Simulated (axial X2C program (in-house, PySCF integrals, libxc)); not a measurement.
# Relativistic diatomic calculation, with input and output: AtFe

System: AtFe, single determinant with Ω = 9/2. The distance is the PBE0 minimum at charge 0.
Method: expectation values, HF and Kohn-Sham, two-component X2C with atomic mean-field Coulomb and Gaunt terms, At dyall-cv3z, Fe dyall-cv3z (cores contracted) (axial X2C program (in-house, PySCF integrals, libxc)).

## Output
```
two-component X2C + atomic mean field  PBE0
basis functions 256  fitting functions 1417  grid points 5805
iter        total energy     max residual
   1     -24156.790772781     9.09e+00
   2     -24156.862362143     1.36e-02
   3     -24156.862377600     1.06e-02
   4     -24156.862380382     1.16e-03
   5     -24156.862382026     2.46e-03
   6     -24156.862382393     3.92e-04
   7     -24156.862382461     2.56e-04
   8     -24156.862382494     1.33e-04
   9     -24156.862382522     2.25e-04
  10     -24156.862382528     1.38e-05
  11     -24156.862382529     1.04e-05
  12     -24156.862382529     6.73e-07
converged
one-electron -33845.58260466  Coulomb 9748.05192633  exact exchange -117.43234334  xc functional -359.72961125  nuclear repulsion 441.14735426  atomic mean-field constant -23.31710387
```

## Expectation values by level of theory

```
                                             quantity  PBE0     HF  BHandHLYP    PBE  BP86
effective field for an electron dipole moment (GV/cm)  23.9   15.9       22.3   24.5  24.4
           field gradient at the first nucleus (a.u.)  6.61   6.27       7.31   6.04  6.17
          field gradient at the second nucleus (a.u.)  1.09  0.907       1.18  0.990  1.00
                           A∥/gI, first nucleus (MHz)  77.9   41.9       67.0    122   126
                          A∥/gI, second nucleus (MHz)   539    468        519    516   519
```

Each column comes from one determinant with 3 or more unpaired spinors, which can mix states, in a basis with contracted cores. The levels disagree widely: A∥/gI at the first nucleus runs from 41.9 to 126 MHz. They may not all have settled in the same state, and these values aren't reliable properties of the molecule.

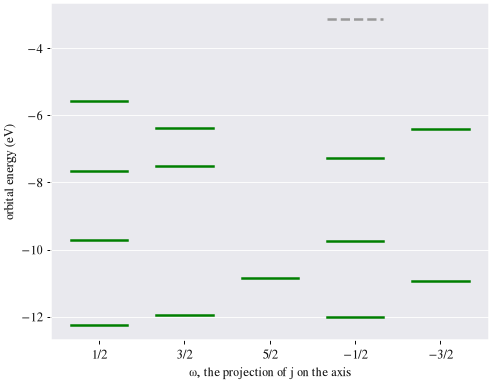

Fig. 1: Orbital energies (PBE0) near the frontier at 2.65 Å, filled (solid) and empty (dashed). The highest filled spinor (1/2; 38 % Fe s, 28 % Fe p) lies at −5.56 eV, the lowest empty one (−1/2; 56 % Fe d, 40 % Fe s) at −3.12 eV.

## The input
```
{"zs": [85, 26], "q": 0, "bas": ["dyall-cv3z", "dyall-cv3z"], "r0": 2.63, "levels": ["PBE0", "HF", "BHandHLYP", "PBE", "BP86"], "nst": 3}
```

The line is the task of a batch: nuclear charges, charge, bases, the levels to run, a first guess of the distance and further settings. This report covers the levels named above. The log is that of the reference distance.

Launched within a batch (the task file carries these settings):
```bash
python <driver script> task.json out
```

## Key numbers

```tsv
quantity	value
outcome	converged; the levels of theory disagree widely
hardware	1 thread of Arm Neoverse V1, 24 GiB of memory available, shared host
wall time	11 s
peak memory	0.59 GiB
```
